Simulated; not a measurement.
# Magnetoresistance across the layers: Pt(100) / 2 Fe(100) / 1 Pt(100) / 2 Fe(100) / Pt(100), part 3 of 3

Wanted: ballistic GMR of Pt(100) / 2 Fe(100) / 1 Pt(100) / 2 Fe(100) / Pt(100) and its neighbours in thickness.

unnamed code; plane-wave DFT, PBE, PAW files, collinear spin; ballistic transport by layer matching (Landauer), zero bias; PAW set soft_1.

So far, conductance of the lead as this run defines it (G₀): 2.05 in steps 2, 3, 6 and 7. Also absolute moment (μB): step 2 (parallel, 1-layer spacer) 12.9; step 3 (antiparallel, 1-layer spacer, alignment antiparallel) 12.5; step 6 (parallel, 2-layer spacer, spacer layers 2) 13.3; step 7 (antiparallel, 2-layer spacer, spacer layers 2, alignment antiparallel) 13.0.

In doubt: warnings of the run leave room for a lower electronic state (steps 2, 6), so energies may not be the lowest and differences between runs may mislead.

## (10) Parallel, 3-layer spacer, spacer layers 3

The spacer grows to 3 layers, parallel moments first.

This step: plane-wave DFT, PBE, PAW files, collinear spin; ballistic transport by layer matching (Landauer), zero bias; PAW set soft_1.

System of this step: Pt(100) / 2 Fe(100) / 3 Pt(100) / 2 Fe(100) / Pt(100). The cell holds 16 atoms: 12 Pt and 4 Fe. Cell: a = 2.773 Å, b = 2.773 Å, c = 29.656 Å, α = 90.0°, β = 90.0°, γ = 90.0°. It derives from Pt and Fe. Regions: lead, 9 atoms (9 Pt); films, 7 atoms (4 Fe and 3 Pt). The structure is stacked along c, and the current runs across the ab planes.

Contents of input.yaml:

```yaml
crystal:
  lattice:
    - [2.7731313745, 0.0, 0.0]
    - [0.0, 2.7731313745, 0.0]
    - [0.0, 0.0, 29.6563479708]
  atoms:
    - { symbol: Pt, position: [0.0, 0.0, 0.0330603755] }
    - { symbol: Pt, position: [0.5, 0.5, 0.0991811265] }
    - { symbol: Pt, position: [0.0, 0.0, 0.1653018775] }
    - { symbol: Pt, position: [0.5, 0.5, 0.2314226285] }
    - { symbol: Fe, position: [0.0, 0.0, 0.2903018775], spin: 3.0 }
    - { symbol: Fe, position: [0.5, 0.5, 0.3419396245], spin: 3.0 }
    - { symbol: Pt, position: [0.0, 0.0, 0.4008188735] }
    - { symbol: Pt, position: [0.5, 0.5, 0.4669396245] }
    - { symbol: Pt, position: [0.0, 0.0, 0.5330603755] }
    - { symbol: Fe, position: [0.5, 0.5, 0.5919396245], spin: 3.0 }
    - { symbol: Fe, position: [0.0, 0.0, 0.6435773715], spin: 3.0 }
    - { symbol: Pt, position: [0.5, 0.5, 0.7024566205] }
    - { symbol: Pt, position: [0.0, 0.0, 0.7685773715] }
    - { symbol: Pt, position: [0.5, 0.5, 0.8346981225] }
    - { symbol: Pt, position: [0.0, 0.0, 0.9008188735] }
    - { symbol: Pt, position: [0.5, 0.5, 0.9669396245] }
magnetization:
  spin_polarized: true
kpoints:
  mp_grid: { grid: [15, 15, 1] }
hamiltonian:
  xc: pbe
  pseudopotentials: { kind: paw, paw: { folder: soft_1 } }
scf:
  occupations: { method: fermi_dirac, width: 0.05 }
output:
  transmission:
    leads: [[0, 1]]
    kmesh: [22, 22]
    e_range: [-0.27, 0.27]
    de: 0.036
  write_potential: true
  write_density: true
  volumetric_format: npy
```

Started as:

```bash
> dft run input.yaml --threads 8 --pin off --max-ram 15360MiB --backend cpu --events-out ev --progress --plain --runs-dir out
```

Numbers of over 12 decimals in the logs are rounded to 6 here.

The program printed:

```text
[...]
Crystal: 16 atoms, lattice volume = 228.065 Å³
Basis set: ecut = 420 eV, 4543 PW (Γ)
Bands: 176, of which v1, the nominal top of the filled ones, is band 140 counted from 1 (139 counted from 0)
Symmetry: 16 space group operations
[...]
k-points: 36 of 225
[...]
Starting moments: Σ|m| = 12 μB on 4 of 16 sites
[...]
points     : 78, standing for a mesh of 22 x 22
[...]
filled         : 16.1 meV over the level at which it is neutral
    channels       : 1.935950e0 up, 1.969008e0 down
[...]
slowest decay  : 0.0087 /Å at (0.4545, 0.0909)
  junction   : crystal 0 to crystal 0, -0.70 to 27.00 Å
    transmission   : 6.463948e-1 up, 3.236658e-1 down
[...]
resistance     : 1.4266e-3 Ω µm² beyond half of each lead's own
[key lines of the parts left out:]
SCF converged after 20 iterations
Magnetization: 13.0095 μB (146.5048 up, 133.4952 down)
Free energy (F): -168219.052454 eV
Fermi energy:    22.333398 eV
```

It took 3.3 min on 8 threads of Intel Xeon at 2.70GHz, shared host; peak memory 3 GiB.

This step gave:

- free energy: -168219.0525 eV
- energy at zero smearing: -168218.9587 eV
- Fermi energy: 22.33 eV
- total moment: 13.01 μB
- absolute moment: 13.50 μB
- step of the lead's Hamiltonian: 10.1 meV
- conductance of the lead as this run defines it: 2.051 G₀
- conductance of the junction: 5.04e14 S/m²
- conductance of the junction: 0.5003 G₀
- estimated errors of the junction's conductance: 0, 0.1, 7.8, 9.9, 1.6 % (energy step, band edges, k-mesh, leads' steps, distance from neutral)
- area resistance that the stack adds (contact term taken off, spin by spin): 1.427 fΩ m²

Per spin. Transmission, zone mean against energy, zero at the Fermi level:

| energy (eV) | T up | T down |
| --- | --- | --- |
| -0.270 | 0.933 | 0.253 |
| -0.234 | 0.897 | 0.296 |
| -0.198 | 0.900 | 0.311 |
| -0.162 | 0.916 | 0.310 |
| -0.126 | 0.876 | 0.287 |
| -0.090 | 0.808 | 0.335 |
| -0.054 | 0.702 | 0.350 |
| -0.018 | 0.656 | 0.347 |
| 0.018 | 0.646 | 0.324 |
| 0.054 | 0.628 | 0.309 |
| 0.090 | 0.623 | 0.339 |
| 0.126 | 0.617 | 0.344 |
| 0.162 | 0.613 | 0.333 |
| 0.198 | 0.631 | 0.343 |
| 0.234 | 0.652 | 0.382 |
| 0.270 | 0.665 | 0.397 |

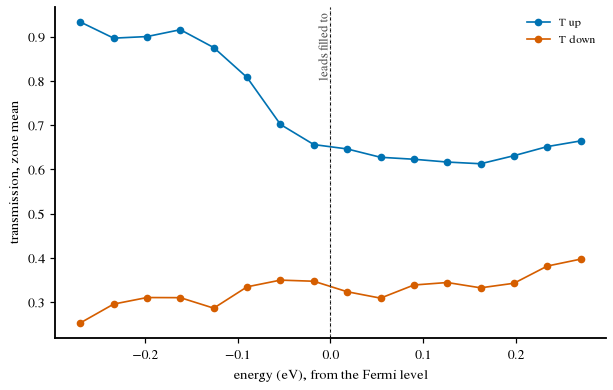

Transmission, zone mean against energy.

The conductance of the junction is 5.0e14 S/m², 34 % over the 3.8e14 S/m² of the last finished run.

## (11) Antiparallel, 3-layer spacer, spacer layers 3, alignment antiparallel

The second film's moments are reversed.

Edit input.yaml of step 10 so:

```diff
@@ -15,4 +15,4 @@
     - { symbol: Pt, position: [0.0, 0.0, 0.5330603755] }
-    - { symbol: Fe, position: [0.5, 0.5, 0.5919396245], spin: 3.0 }
-    - { symbol: Fe, position: [0.0, 0.0, 0.6435773715], spin: 3.0 }
+    - { symbol: Fe, position: [0.5, 0.5, 0.5919396245], spin: -3.0 }
+    - { symbol: Fe, position: [0.0, 0.0, 0.6435773715], spin: -3.0 }
     - { symbol: Pt, position: [0.5, 0.5, 0.7024566205] }
```

The program printed:

```text
[...]
Crystal: 16 atoms, lattice volume = 228.065 Å³
Basis set: ecut = 420 eV, 4543 PW (Γ)
Bands: 176, of which v1, the nominal top of the filled ones, is band 140 counted from 1 (139 counted from 0)
Symmetry: 8 space group operations
[...]
k-points: 36 of 225
[...]
Starting moments: Σ|m| = 12 μB on 4 of 16 sites
[...]
points     : 78, standing for a mesh of 22 x 22
[...]
filled         : 14.7 meV over the level at which it is neutral
    channels       : 1.969008e0 up, 1.969008e0 down
[...]
slowest decay  : 0.0266 /Å at (0.4545, 0.4091)
  junction   : crystal 0 to crystal 0, -0.70 to 27.00 Å
    transmission   : 3.840636e-1 up, 3.845163e-1 down
[...]
resistance     : 2.0836e-3 Ω µm² beyond half of each lead's own
[key lines of the parts left out:]
SCF converged after 21 iterations
Magnetization: 0.0000 μB (140.0000 up, 140.0000 down)
Free energy (F): -168219.052747 eV
Fermi energy:    22.334085 eV
```

Run time: 4.6 min. Hardware: 8 threads; peak memory 3.2 GiB.

Numbers from this step:

```
free energy                                                                : -168219.0527 eV
energy at zero smearing                                                    : -168218.9603 eV
absolute moment                                                            : 13.11 μB
step of the lead's Hamiltonian                                             : 8.4 meV
estimated errors of the lead's conductance                                 : 0, 7.4, 2.9 % (band edges, k-mesh, distance from neutral)
conductance of the lead as this run defines it                             : 2.058 G₀
conductance of the junction                                                : 3.90e14 S/m²
conductance of the junction                                                : 0.3868 G₀
estimated errors of the junction's conductance                             : 0.5, 0.9, 9, 10, 0.6 % (energy step, band edges, k-mesh, leads' steps, distance from neutral)
area resistance that the stack adds (contact term taken off, spin by spin) : 2.084 fΩ m²
```

Per spin. The transmission, zone mean by energy, zero at the Fermi level:

| energy (eV) | T up | T down |
| --- | --- | --- |
| -0.270 | 0.387 | 0.388 |
| -0.234 | 0.379 | 0.381 |
| -0.198 | 0.420 | 0.420 |
| -0.162 | 0.435 | 0.435 |
| -0.126 | 0.403 | 0.406 |
| -0.090 | 0.414 | 0.415 |
| -0.054 | 0.417 | 0.432 |
| -0.018 | 0.371 | 0.372 |
| 0.018 | 0.384 | 0.385 |
| 0.054 | 0.373 | 0.374 |
| 0.090 | 0.423 | 0.422 |
| 0.126 | 0.399 | 0.398 |
| 0.162 | 0.384 | 0.383 |
| 0.198 | 0.357 | 0.356 |
| 0.234 | 0.360 | 0.360 |
| 0.270 | 0.371 | 0.370 |

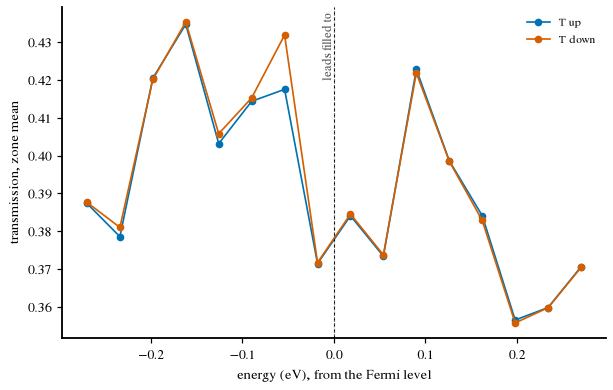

Transmission, zone mean against energy.

The conductance of the junction is 3.9e14 S/m², 23 % under the 5.0e14 S/m² of the last finished run.

## (12) All levels side by side

Times are for 8 threads of Intel Xeon at 2.70GHz, shared host. Results by setting:

| no. | spacer layers | alignment | conductance of the junction (S/m²) | total moment (μB) | time | memory (GiB) |
| --- | --- | --- | --- | --- | --- | --- |
| 1 | 1 | parallel | 5.71e14 | 12.44 | 2.7 min | 2.4 |
| 2 | 1 | antiparallel | 4.05e14 | -1.40e-5 | 3.7 min | 2.5 |
| 3 | 2 | parallel | 5.14e14 | 12.80 | 3.2 min | 2.4 |
| 4 | 2 | antiparallel | 3.76e14 | -2.31e-6 | 3.5 min | 2.5 |
| 5 | 3 | parallel | 5.04e14 | 13.01 | 3.3 min | 3.0 |
| 6 | 3 | antiparallel | 3.90e14 | 3.71e-5 | 4.6 min | 3.2 |

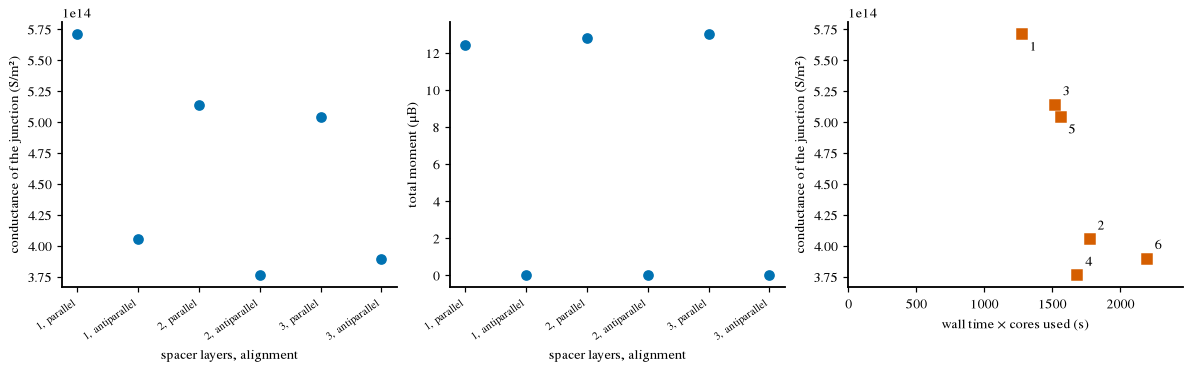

The series as plots; the last panel sets the first result against cost, with the runs numbered as in the table.

## (13) Magnetoresistance, 3-layer spacer

This step: plane-wave DFT, PBE, PAW files, collinear spin; ballistic transport by layer matching (Landauer), zero bias; (parallel - antiparallel) / antiparallel conductance; PAW set soft_1.

This step gave:

| Item | Value |
| --- | --- |
| parallel | 5.04e14 |
| antiparallel | 3.90e14 |
| magnetoresistance | 29.35 % |

Parallel films pass 0.504 and antiparallel ones 0.390×10¹⁵ S/m², a magnetoresistance of 29 %: one spin passes both films easily only when they are parallel.

## (14) Coupling energy, 3-layer spacer

This step: plane-wave DFT, PBE, PAW files, collinear spin; ballistic transport by layer matching (Landauer), zero bias; (E parallel - E antiparallel) / 2A, printed in mJ/m^2; PAW set soft_1.

Numbers from this step:

```
E parallel less E antiparallel : 0.001558 eV
coupling of the two films      : 1.623 mJ/m²
```

The antiparallel state lies lower, by 1.6 meV per cell.

## (15) Magnetoresistance against the spacer

This step: plane-wave DFT, PBE, PAW files, collinear spin; ballistic transport by layer matching (Landauer), zero bias; against the spacer's thickness; PAW set soft_1.

Magnetoresistance against spacer:

| spacer (layers) | magnetoresistance (%) |
| --- | --- |
| 1.000 | 40.8 |
| 2.000 | 36.6 |
| 3.000 | 29.3 |

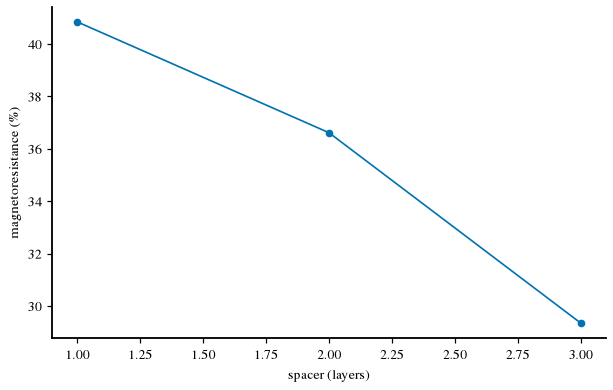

Magnetoresistance, plotted against spacer.

## (16) Coupling against the spacer

Table of coupling of the two films by spacer:

| spacer (layers) | coupling of the two films (mJ/m²) |
| --- | --- |
| 1.000 | 58.0 |
| 2.000 | 25.5 |
| 3.000 | 1.62 |

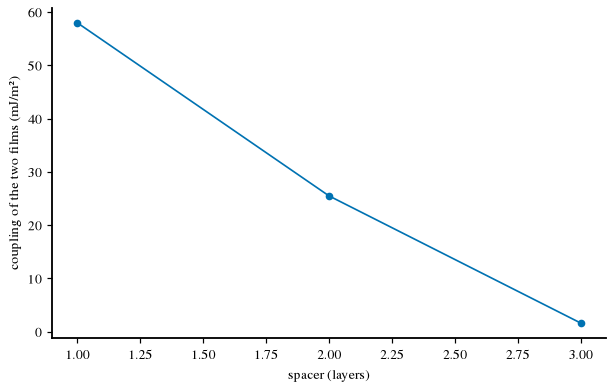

Coupling of the two films, plotted against spacer.

## (17) What came out

| Item | Value |
| --- | --- |
| magnetoresistance, 1 spacer layers | 40.8 % |
| magnetoresistance, 2 spacer layers | 36.6 % |
| magnetoresistance, 3 spacer layers | 29.3 % |
| E parallel less E antiparallel, 1 spacer layers | 55.7 meV |
| E parallel less E antiparallel, 2 spacer layers | 24.5 meV |
| E parallel less E antiparallel, 3 spacer layers | 1.56 meV |

What this shows: The ballistic magnetoresistance lies between 29 and 41 % over these spacers. The energy difference changes sign 0 times along the series. The cell repeats, so the films also couple across the lead, and with one k-point along the stack and this mesh differences under about 1 meV aren't converged. Interfaces are ideal and not relaxed. Spin-orbit coupling is left out, which matters for Pt. One magnetic start was tried for each arrangement, and the two spins conduct in parallel without mixing. The program's error estimates for the conductances, leads' steps apart, run from 6.3 to 9.7 %. The program's estimate of the error from the leads' steps alone runs to 81 %, although the steps are small; only longer leads would test it. Fe(100) is compressed by 3.3 % in plane to fit Pt(100), at its own atomic volume.

[Logs are printed without paths, hosts, clocks, repeated set-up lines and the standing remarks that a program may print on its own settings, such as how far it seeks lower states.]

[Hosts, paths, dates, database ids (printed as entryN), source tags and the programs' standing remarks are cut or masked in the printed files.]
